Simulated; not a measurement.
Single-point calculation of C₃H₉NZn

System: C₃H₉NZn, multiplicity 2.
Method: UKS r2SCANh/def2-mTZVP.

The geometry comes from this level: PBE0-D4/def2-TZVP.

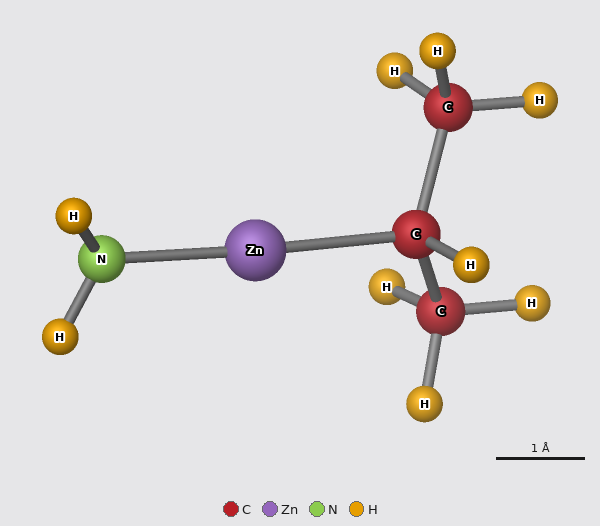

The structure (ball-and-stick view, seen at a tilt). Sticks mark near contacts.

**Input**
```yaml
crystal:
  periodic: [false, false, false]
  atoms:
    - {symbol: C, position_ang: [-1.031290, 0.153011, 1.397068]}
    - {symbol: C, position_ang: [0.243661, 0.322287, 0.574491]}
    - {symbol: C, position_ang: [1.270359, -0.745647, 0.942730]}
    - {symbol: Zn, position_ang: [-0.121199, 0.363660, -1.343586]}
    - {symbol: N, position_ang: [-0.487529, 0.267992, -3.127802]}
    - {symbol: H, position_ang: [-0.807541, 0.165175, 2.472293]}
    - {symbol: H, position_ang: [-1.760186, 0.946123, 1.209049]}
    - {symbol: H, position_ang: [-1.525934, -0.800944, 1.189048]}
    - {symbol: H, position_ang: [0.673384, 1.302020, 0.817620]}
    - {symbol: H, position_ang: [0.912046, -1.752430, 0.706536]}
    - {symbol: H, position_ang: [2.222607, -0.608856, 0.423012]}
    - {symbol: H, position_ang: [1.482599, -0.729579, 2.020276]}
    - {symbol: H, position_ang: [0.255400, 0.416203, -3.795110]}
    - {symbol: H, position_ang: [-1.326376, 0.701005, -3.485624]}
basis:
  gaussian: {orbitals: def2-mTZVP}
magnetization: {spin_polarized: true, initial_magnetization: 1}
hamiltonian: {xc: {name: r2SCANh}}
accuracy: high
scf: {lower_state_search: light}
output: {forces: true}
```

Launched with:
```bash
dft run in.yaml --threads 4 --pin off --events-out ev --progress --plain --max-ram 11315MiB
```

**The program's output**
```
Error: a molecule whose nuclei and cores have a total charge of 64 cannot have a net charge of 0 together with 1 unpaired electrons
```

**What the run reported**

- outcome: refused by the program
- hardware: 4 threads of Arm Neoverse V1, 23 GiB of memory available, shared host

**What went wrong**

This input holds a deliberate fault: the charge and multiplicity don't fit the number of electrons. The program refused the input: “a molecule whose nuclei and cores have a total charge of 64 cannot have a net charge of 0 together with 1 unpaired electrons”

Cost: the run behind this (14 atoms in its input) lasted 0.05 s of wall time on 4 threads of Arm Neoverse V1. The machine was shared, and the program was a development build.
